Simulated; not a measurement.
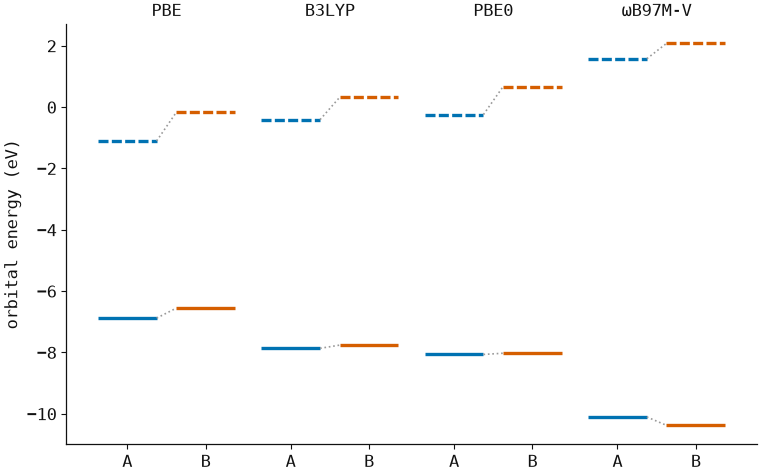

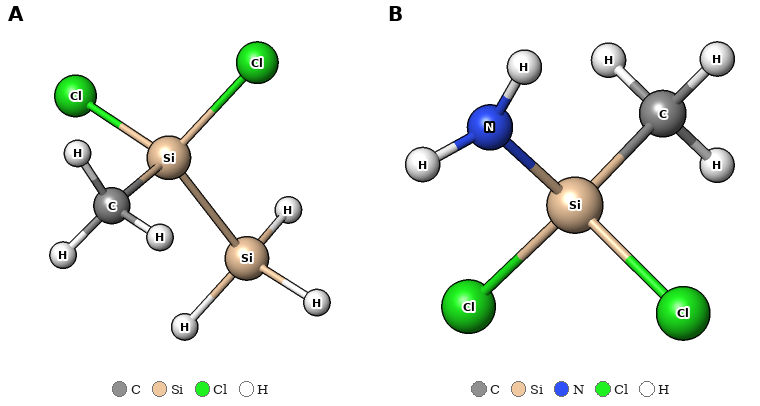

One change: A, CH₆Cl₂Si₂ (SMILES C[Si]([SiH3])(Cl)Cl), becomes B, CH₅Cl₂NSi (SMILES C[Si](N)(Cl)Cl). SiH₃ on Si is replaced by NH₂. HOMO (solid) and LUMO (dashed) computed in def2-TZVPP at PBE0-D4/def2-TZVP geometries, both minima by their frequencies, gas phase. Empty levels above zero depend strongly on the basis.

Question: What does the change do to HOMO and LUMO?

Answer: PBE: the HOMO rises by 0.32 eV, the LUMO rises by 0.93 eV, and the separation goes from 5.78 to 6.38 eV. B3LYP: the HOMO rises by 0.10 eV, the LUMO rises by 0.73 eV, and the separation goes from 7.46 to 8.08 eV. PBE0: the HOMO rises by 0.04 eV, the LUMO rises by 0.91 eV, and the separation goes from 7.82 to 8.69 eV. ωB97M-V: the HOMO falls by 0.27 eV, the LUMO rises by 0.50 eV, and the separation goes from 11.68 to 12.46 eV.

Question: Do the functionals agree on the effect?

Answer: Not on every direction; the HOMO shift lies between −0.27 and 0.32 eV and the LUMO shift between 0.50 and 0.93 eV, while the separations themselves differ by up to 6.1 eV between functionals.
